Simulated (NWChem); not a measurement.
## Property calculation of AlH2O (part 1 of 2)

System: AlH2O, multiplicity 4, SMILES [O][AlH2].
Method: PBEOP/6-31G*, UKS (NWChem 7.3.0).

The run did not end well. The geometry is that of the parent species in another charge or spin state. The geometry comes from this level: PBE0-D4/def2-TZVP.

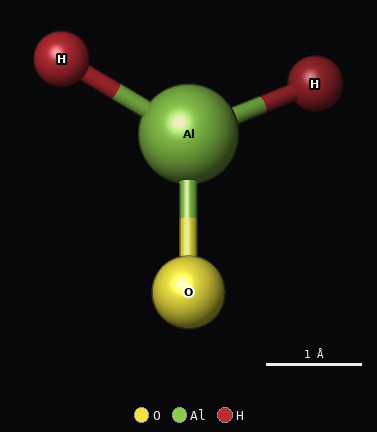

The structure (ball-and-stick view, seen at a tilt). Sticks mark near contacts. Bond lengths as drawn: Al–H 1.58 Å and Al–O 1.73 Å.

### Input file
```
start work
title "AlH2O properties"
memory 2200 mb
geometry noautosym nocenter
  zmatrix
    O
    Al 1 1.727343
    H 2 1.578466 1 115.84472
    H 2 1.578395 3 128.30893 1 -179.98752
  end
end
basis spherical bse
  O library 6-31G*
  Al library 6-31G*
  H library 6-31G*
end
dft
  xc pbeop
  mult 4
  grid medium
  iterations 150
  mulliken
  print medium
end
property
  mulliken
  quadrupole
  moldenfile
  molden_norm janpa
end
task dft property
```

Machine: 1 thread of Intel Xeon @ 2.50GHz (Skylake/Cascade Lake), 12 GiB of memory available, shared host.

Launch command:
```bash
nwchem work.nw > work.out
```

### Log
```
Northwest Computational Chemistry Package (NWChem) 7.3.0
             --------------------------------------------------------

           Job information
           ---------------

    nwchem branch   = 7.3.0
    use scalapack   = T
    input           = work.nw
    prefix          = work.
    data base       = ./work.db
    status          = startup
    nproc           =        1

           Memory information
           ------------------

    heap     =     72089600 doubles =      550.0 Mbytes
    stack    =     72089597 doubles =      550.0 Mbytes
    global   =    144179200 doubles =     1100.0 Mbytes (distinct from heap & stack)
    total    =    288358397 doubles =     2200.0 Mbytes
    verify   = yes
    hardfail = no

           Directory information
           ---------------------

  0 permanent = .
  0 scratch   = .

                                NWChem Input Module
                                -------------------

                                 AlH2O properties
                                 ----------------

 Scaling coordinates for geometry "geometry" by  1.889725989
 (inverse scale =  0.529177249)

                             Geometry "geometry" -> ""
                             -------------------------

 Output coordinates in angstroms (scale by  1.889725989 to convert to a.u.)

  No.       Tag          Charge          X              Y              Z
 ---- ---------------- ---------- -------------- -------------- --------------
    1 O                    8.0000     0.00000000     0.00000000     0.00000000
    2 Al                  13.0000     0.00000000     0.00000000     1.72734300
    3 H                    1.0000     1.42058593     0.00000000     2.41544949
    4 H                    1.0000    -1.42050244     0.00026977     2.41545892

      Atomic Mass
      -----------

      O                 15.994910
      Al                26.981540
      H                  1.007825

 Effective nuclear repulsion energy (a.u.)      43.7851301168

            Nuclear Dipole moment (a.u.)
            ----------------------------
        X                 Y               Z
 ---------------- ---------------- ----------------
     0.0001577673     0.0005097989    51.5637576187

                                Z-matrix (user)
                                --------

 Units are Angstrom for bonds and degrees for angles

      Type          Name      I     J     K     L     M      Value
      ----------- --------  ----- ----- ----- ----- ----- ----------
    1 Stretch                  2     1                       1.72734
    2 Stretch                  3     2                       1.57847
    3 Bend                     3     2     1               115.84472
    4 Stretch                  4     2                       1.57840
    5 Bend                     4     2     3               128.30893
    6 Torsion                  4     2     3     1        -179.98752

            XYZ format geometry
            -------------------
     4
 geometry
 O                     0.00000000     0.00000000     0.00000000
 Al                    0.00000000     0.00000000     1.72734300
 H                     1.42058593     0.00000000     2.41544949
 H                    -1.42050244     0.00026977     2.41545892

 ==============================================================================
                                internuclear distances
 ------------------------------------------------------------------------------
       center one      |      center two      | atomic units |  angstroms
 ------------------------------------------------------------------------------
    2 Al               |   1 O                |     3.26420  |     1.72734
    3 H                |   2 Al               |     2.98287  |     1.57847
    4 H                |   2 Al               |     2.98273  |     1.57840
 ------------------------------------------------------------------------------
                         number of included internuclear distances:          3
 ==============================================================================

 ==============================================================================
                                 internuclear angles
 ------------------------------------------------------------------------------
        center 1       |       center 2       |       center 3       |  degrees
 ------------------------------------------------------------------------------
    1 O                |   2 Al               |   3 H                |   115.84
    1 O                |   2 Al               |   4 H                |   115.85
    3 H                |   2 Al               |   4 H                |   128.31
 ------------------------------------------------------------------------------
                            number of included internuclear angles:          3
 ==============================================================================

                      Basis "ao basis" -> "" (spherical)
                      -----
  [basis functions not shown]

 Summary of "ao basis" -> "" (spherical)
 ------------------------------------------------------------------------------
       Tag                 Description            Shells   Functions and Types
 ---------------- ------------------------------  ------  ---------------------
 O                           6-31G*                  6       14   3s2p1d
 Al                          6-31G*                  8       18   4s3p1d
 H                           6-31G*                  2        2   2s

                              NWChem Property Module
                              ----------------------

                                 AlH2O properties

  itol2e modified to match energy
  convergence criterion.

                                 NWChem DFT Module
                                 -----------------

                                 AlH2O properties

 Summary of "ao basis" -> "ao basis" (spherical)
 ------------------------------------------------------------------------------
       Tag                 Description            Shells   Functions and Types
 ---------------- ------------------------------  ------  ---------------------
 O                           6-31G*                  6       14   3s2p1d
 Al                          6-31G*                  8       18   4s3p1d
 H                           6-31G*                  2        2   2s

  Caching 1-el integrals
  itol2e modified to match energy
  convergence criterion.

            General Information
            -------------------
          SCF calculation type: DFT
          Wavefunction type:  spin polarized.
          No. of atoms     :     4
          No. of electrons :    23
           Alpha electrons :    13
            Beta electrons :    10
          Charge           :     0
          Spin multiplicity:     4
          Use of symmetry is: off; symmetry adaption is: off
          Maximum number of iterations: 150
          AO basis - number of functions:    36
                     number of shells:    18
          Convergence on energy requested:  1.00D-07
          Convergence on density requested:  1.00D-05
          Convergence on gradient requested:  5.00D-04

              XC Information
              --------------
                        PBEOP Method XC Functional
          PerdewBurkeErnzerhof Exchange Functional  1.000
                    OP_PBE96 Correlation Potential  1.000

             Grid Information
             ----------------
          Grid used for XC integration:  fine
          Radial quadrature: Mura-Knowles
          Angular quadrature: Lebedev.
          Tag              B.-S. Rad. Rad. Pts. Rad. Cut. Ang. Pts.
          ---              ---------- --------- --------- ---------
          O                   0.60       70           8.0       590
          Al                  1.25      123           7.0       770
          H                   0.35       60           8.0       590
          Grid pruning is: on
          Number of quadrature shells:   313
          Spatial weights used:  Erf1

          Convergence Information
          -----------------------
          Convergence aids based upon iterative change in
          total energy or number of iterations.
          Levelshifting, if invoked, occurs when the
          HOMO/LUMO gap drops below (HL_TOL):  1.00D-02
          DIIS, if invoked, will attempt to extrapolate
          using up to (NFOCK): 10 stored Fock matrices.

                    Damping( 0%)  Levelshifting(0.5)       DIIS
                  --------------- ------------------- ---------------
          dE  on:    start            ASAP                start
          dE off:    2 iters        150 iters           150 iters

      Screening Tolerance Information
      -------------------------------
          Density screening/tol_rho:  1.00D-11
          AO Gaussian exp screening on grid/accAOfunc:  16
          CD Gaussian exp screening on grid/accCDfunc:  20
          XC Gaussian exp screening on grid/accXCfunc:  20
          Schwarz screening/accCoul:  1.00D-08

      Superposition of Atomic Density Guess
      -------------------------------------

 Sum of atomic energies:        -317.60946800

      Non-variational initial energy
      ------------------------------

 Total energy =    -317.479454
 1-e energy   =    -527.660532
 2-e energy   =     166.395948
 HOMO         =      -0.351588
 LUMO         =       0.006085

   Time after variat. SCF:      0.2

     ---------------------------------------------
      Total Density - Mulliken Population Analysis
     ---------------------------------------------

    Atom       Charge   Shell Charges
 -----------   ------   -------------------------------------------------------
    1 O    8     8.81   2.00  0.98  2.91  0.96  1.96  0.01
    2 Al  13    12.73   2.00  2.00  5.97  0.79  0.83  0.23  0.81  0.10
    3 H    1     0.73   0.30  0.43
    4 H    1     0.73   0.30  0.43

     --------------------------------------------
      Spin Density - Mulliken Population Analysis
     --------------------------------------------

    Atom       Charge   Shell Charges
 -----------   ------   -------------------------------------------------------
    1 O    8     0.77   0.00  0.00  0.51  0.00  0.25  0.00
    2 Al  13     1.39   0.00  0.00  0.01  0.02  0.56  0.05  0.71  0.05
    3 H    1     0.42   0.17  0.25
    4 H    1     0.42   0.17  0.25
   Time prior to 1st pass:      0.2

 Grid_pts file          = ./work.gridpts.0
 Record size in doubles =  12289        No. of grid_pts per rec  =   3070
 Max. records in memory =     88        Max. recs in file   = *********

           Memory utilization after 1st SCF pass:
           Heap Space remaining (MW):       37.45            37451120
          Stack Space remaining (MW):       72.09            72089132
```

Cost: the NWChem run behind this (4 atoms in its input) was stopped at its time limit after 59 s of wall time on one thread of Intel Xeon Platinum 8259CL (Skylake/Cascade Lake). The machine was shared with other jobs, which can slow a run.
